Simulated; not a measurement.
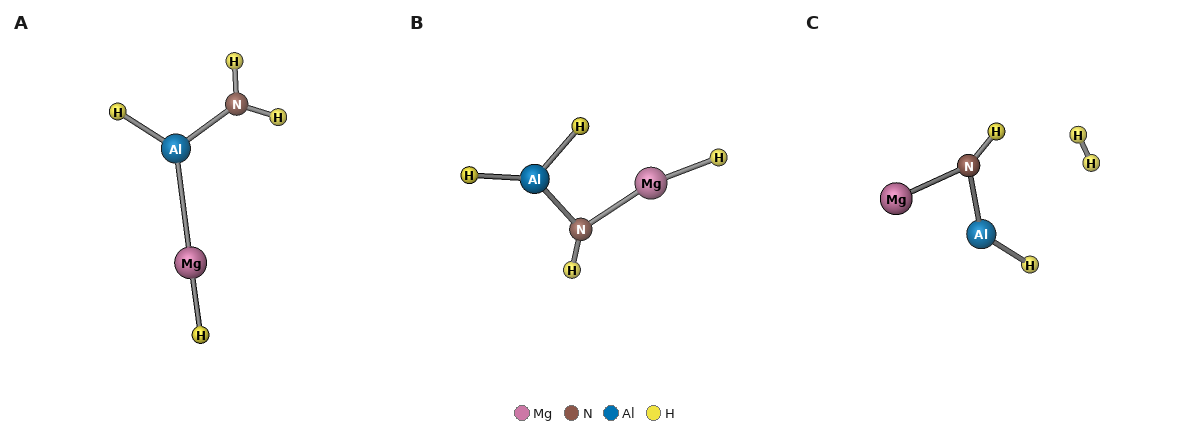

3 stationary structures of one formula. Geometries: PBE-D4/def2-SVP. Electronic energies: PBE-D4/def2-SVP, without zero-point energy. No frequency run is at hand to confirm each as a minimum. Each is one conformer, not always the lowest.

### Which is lowest in energy, and by how much?

B is lowest (Cs); A lies 0.439 eV above it (Cs), C lies 1.788 eV above it (C1).

Time and hardware: 3 timed runs behind this (inputs of 7 atoms) took 7.5 to 24 s of wall time each, on 2 threads of Arm Neoverse V1. The hosts were shared, so the times are rough. The program was a development build.
